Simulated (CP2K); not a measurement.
# AlSiH4Cl (SMILES [SiH3][AlH][Cl]): PBE/DZVP-MOLOPT-SR-GTH (core potential)

What is the energy change on altering one bond length of AlSiH4Cl at PBE/DZVP-MOLOPT-SR-GTH (core potential)? 

Program for the calculation: CP2K 2026.2.

## (1) The system as given

AlSiH4Cl has 7 atoms, charge 0, and is taken as a singlet. SMILES: `[SiH3][AlH][Cl]`. Geometry: relaxed at PBE0-D4/def2-TZVP.

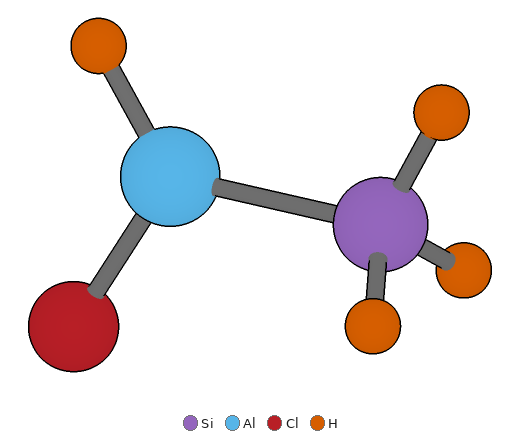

Viewed from a chosen angle; silicon purple, aluminium blue, chlorine red, hydrogen orange.

## (2) A single-point energy at PBE/DZVP-MOLOPT-SR-GTH (core potential)

File run.inp:

```
&GLOBAL
   PROJECT_NAME run
   RUN_TYPE ENERGY
   PRINT_LEVEL MEDIUM
&END

&FORCE_EVAL
   METHOD QS
   &DFT
      BASIS_SET_FILE_NAME BASIS_MOLOPT
      POTENTIAL_FILE_NAME GTH_POTENTIALS
      &QS
         METHOD GPW
         EPS_DEFAULT 1.0E-10
      &END
      &MGRID
         CUTOFF 400
         REL_CUTOFF 50
         NGRIDS 4
      &END
      &POISSON
         PERIODIC NONE
         POISSON_SOLVER MULTIPOLE
      &END
      &SCF
         SCF_GUESS ATOMIC
         EPS_SCF 1.0E-06
         MAX_SCF 150
         ADDED_MOS 3
         &DIAGONALIZATION
            ALGORITHM STANDARD
         &END
         &MIXING
            METHOD PULAY_MIXING
            ALPHA 0.4
            NBUFFER 8
         &END
      &END
      &XC
         &XC_FUNCTIONAL PBE
         &END
      &END
      &PRINT
         &MOMENTS
            PERIODIC F
            REFERENCE COM
            MAX_MOMENT 1
         &END
         &MO ON
            ENERGIES T
            OCCUPATION_NUMBERS T
            NDIGITS 6
            &EACH
               QS_SCF 0
            &END
            ADD_LAST NUMERIC
         &END
         &HIRSHFELD OFF
         &END
      &END
   &END
   &SUBSYS
      &CELL
         ABC 10.9 10.9 10.5
         PERIODIC NONE
      &END
      &COORD
         Si    -0.861200     0.582500    -0.311200
         Al     1.094800    -0.612400     0.543100
         Cl     1.783400    -2.223100    -0.622900
         H     -2.012700    -0.351800    -0.455300
         H     -0.567600     1.154700    -1.655100
         H     -1.276600     1.696100     0.586300
         H      1.901100    -0.314000     1.869500
      &END
      &TOPOLOGY
         &CENTER_COORDINATES
         &END
      &END
      &KIND Si
         BASIS_SET DZVP-MOLOPT-SR-GTH-q4
         POTENTIAL GTH-PBE-q4
      &END
      &KIND Al
         BASIS_SET DZVP-MOLOPT-SR-GTH-q3
         POTENTIAL GTH-PBE-q3
      &END
      &KIND Cl
         BASIS_SET DZVP-MOLOPT-SR-GTH-q7
         POTENTIAL GTH-PBE-q7
      &END
      &KIND H
         BASIS_SET DZVP-MOLOPT-SR-GTH-q1
         POTENTIAL GTH-PBE-q1
      &END
   &END
&END
```

Started as:

```
OMP_NUM_THREADS=1 cp2k.psmp run.inp > run.out
```

Log:

```text
CP2K| version string:                                       CP2K version 2026.2
[...]
 GLOBAL| Method name                                                        CP2K
[...]
 GLOBAL| Run type                                                         ENERGY
[...]
 DFT| Spin restricted Kohn-Sham (RKS) calculation                            RKS
 DFT| Multiplicity                                                             1
[...]
 DFT| Charge                                                                   0
[...]
 FUNCTIONAL| PBE:
 QS| Method:                                                                 GPW
[...]
 QS| Density cutoff [a.u.]:                                                200.0
[...]
 QS| Relative density cutoff [a.u.]:                                        25.0
[...]
                             - Atoms:                                          7
[...]
                             - Spherical basis functions:                     59
[...]
 Number of electrons:                                                         18
[...]
     1 NoMix/Diag. 0.40E+00    2.3     1.09759023       -22.7189583811 -2.27E+01
[...]
    14 Pulay/Diag. 0.40E+00    2.1     0.00000061       -23.3339882599 -2.83E-07
  *** SCF run converged in    14 steps ***
[...]
  Overlap energy of the core charge distribution:               0.00000002608478
  Self energy of the core charge distribution:                -55.25555189646208
  Core Hamiltonian energy:                                     13.03423639326298
  Hartree energy:                                              25.13790836754740
  Exchange-correlation energy:                                 -6.25058115029629
  Total energy:                                               -23.33398825986321
[...]
                     Mulliken Population Analysis
 #  Atom  Element  Kind  Atomic population                           Net charge
       1     Si       1          4.330441                             -0.330441
       2     Al       2          2.655532                              0.344468
       3     Cl       3          7.273089                             -0.273089
       4     H        4          0.936190                              0.063810
       5     H        4          0.936412                              0.063588
       6     H        4          0.938905                              0.061095
       7     H        4          0.929431                              0.070569
 # Total charge                             18.000000                 -0.000000
[...]
  Dipole moment [Debye]
    X= -0.4018361E+00 Y=  0.1002294E+01 Z=  0.7576318E+00  Total=      1.3191178
 ENERGY| Total FORCE_EVAL ( QS ) energy [hartree]            -23.333988259863208
[...]
```

It took 33 s on 1 thread of Intel Xeon 6975P-C (Granite Rapids), shared host; peak memory 1.6 GiB.

## (3) The distorted shape at the same level

File job.inp:

```
&GLOBAL
    PROJECT_NAME job
    RUN_TYPE ENERGY
    PRINT_LEVEL MEDIUM
&END GLOBAL

&FORCE_EVAL
    METHOD Quickstep
    &DFT
        BASIS_SET_FILE_NAME BASIS_MOLOPT
        POTENTIAL_FILE_NAME GTH_POTENTIALS
        CHARGE 0
        MULTIPLICITY 1
        &QS
            METHOD GPW
            EPS_DEFAULT 1.0E-10
        &END QS
        &MGRID
            CUTOFF 400
            REL_CUTOFF 50
            NGRIDS 4
        &END MGRID
        &POISSON
            PERIODIC NONE
            POISSON_SOLVER MULTIPOLE
        &END POISSON
        &SCF
            SCF_GUESS ATOMIC
            EPS_SCF 1.0E-06
            MAX_SCF 150
            ADDED_MOS 3
            &DIAGONALIZATION
                ALGORITHM STANDARD
            &END DIAGONALIZATION
            &MIXING
                METHOD BROYDEN_MIXING
                ALPHA 0.3
                NBUFFER 8
            &END MIXING
        &END SCF
        &XC
            &XC_FUNCTIONAL PBE
            &END XC_FUNCTIONAL
        &END XC
        &PRINT
            &MOMENTS
                PERIODIC F
                REFERENCE COM
                MAX_MOMENT 1
            &END MOMENTS
            &MO ON
                ENERGIES T
                OCCUPATION_NUMBERS T
                NDIGITS 6
                &EACH
                    QS_SCF 0
                &END EACH
                ADD_LAST NUMERIC
            &END MO
            &HIRSHFELD OFF
            &END HIRSHFELD
        &END PRINT
    &END DFT
    &SUBSYS
        &CELL
            ABC [angstrom] 10.9 12.3 10.5
            PERIODIC NONE
        &END CELL
        &COORD
            Si    -0.362713    -0.753840    -1.388216
            Al     1.593287    -1.948740    -0.533916
            Cl     2.281887    -3.559440    -1.699916
            H     -1.514213    -1.688140    -1.532316
            H     -0.069113    -0.181640    -2.732116
            H     -1.276600     1.696100     0.586300
            H      2.399587    -1.650340     0.792484
        &END COORD
        &TOPOLOGY
            &CENTER_COORDINATES
            &END CENTER_COORDINATES
        &END TOPOLOGY
        &KIND Si
            BASIS_SET DZVP-MOLOPT-SR-GTH-q4
            POTENTIAL GTH-PBE-q4
        &END KIND
        &KIND Al
            BASIS_SET DZVP-MOLOPT-SR-GTH-q3
            POTENTIAL GTH-PBE-q3
        &END KIND
        &KIND Cl
            BASIS_SET DZVP-MOLOPT-SR-GTH-q7
            POTENTIAL GTH-PBE-q7
        &END KIND
        &KIND H
            BASIS_SET DZVP-MOLOPT-SR-GTH-q1
            POTENTIAL GTH-PBE-q1
        &END KIND
    &END SUBSYS
&END FORCE_EVAL
```

Started as:

```
OMP_NUM_THREADS=1 cp2k.psmp job.inp > job.out
```

Log, cut to the lines that bear on the results:

```text
CP2K| version string:                                       CP2K version 2026.2
[...]
 GLOBAL| Method name                                                        CP2K
[...]
 GLOBAL| Run type                                                         ENERGY
[...]
 DFT| Spin restricted Kohn-Sham (RKS) calculation                            RKS
 DFT| Multiplicity                                                             1
[...]
 DFT| Charge                                                                   0
[...]
 FUNCTIONAL| PBE:
 QS| Method:                                                                 GPW
[...]
 QS| Density cutoff [a.u.]:                                                200.0
[...]
 QS| Relative density cutoff [a.u.]:                                        25.0
[...]
                             - Atoms:                                          7
[...]
                             - Spherical basis functions:                     59
[...]
 Number of electrons:                                                         18
[...]
     1 NoMix/Diag. 0.30E+00    1.8     0.95659074       -22.6423869110 -2.26E+01
[...]
    24 Broy./Diag. 0.30E+00    2.6     0.00000083       -23.1494261550 -1.44E-07
  *** SCF run converged in    24 steps ***
[...]
  Overlap energy of the core charge distribution:               0.00000001787852
  Self energy of the core charge distribution:                -55.25555189646208
  Core Hamiltonian energy:                                     12.98758443145934
  Hartree energy:                                              25.26207547681392
  Exchange-correlation energy:                                 -6.14353418469012
  Total energy:                                               -23.14942615500043
[...]
                     Mulliken Population Analysis
 #  Atom  Element  Kind  Atomic population                           Net charge
       1     Si       1          4.413145                             -0.413145
       2     Al       2          2.657666                              0.342334
       3     Cl       3          7.265485                             -0.265485
       4     H        4          0.929720                              0.070280
[...]
  Dipole moment [Debye]
    X= -0.5996096E+00 Y=  0.1572726E+01 Z=  0.1248224E+01  Total=      2.0954861
 ENERGY| Total FORCE_EVAL ( QS ) energy [hartree]            -23.149426155000434
[...]
```

Run time: 61 s. Hardware: 1 thread of Intel Xeon 6975P-C (Granite Rapids), shared host; peak memory 1.9 GiB.

## (4) Summary of results

Level: PBE/DZVP-MOLOPT-SR-GTH (core potential).

| quantity | value |
| --- | --- |
| first shape: total energy | -23.33399 Eh |
| first shape: dipole moment | 1.32 D |
| first shape: HOMO energy | -6.55 eV |
| first shape: LUMO energy | -2.61 eV |
| first shape: HOMO–LUMO gap | 3.94 eV |
| distorted shape: total energy | -23.14943 Eh |
| distorted shape: dipole moment | 2.10 D |
| distorted shape: HOMO energy | -5.16 eV |
| distorted shape: LUMO energy | -3.69 eV |
| distorted shape: HOMO–LUMO gap | 1.47 eV |
| energy change with the Si1–H6 bond stretched from 1.489 to 3.277 Å | 5.022 eV |

With the Si1–H6 bond stretched from 1.489 to 3.277 Å the energy rises by 5.02 eV (116 kcal/mol). The first shape isn't relaxed at this level, so the change isn't measured from a minimum. A restricted reference can't describe the breaking bond well at this length.
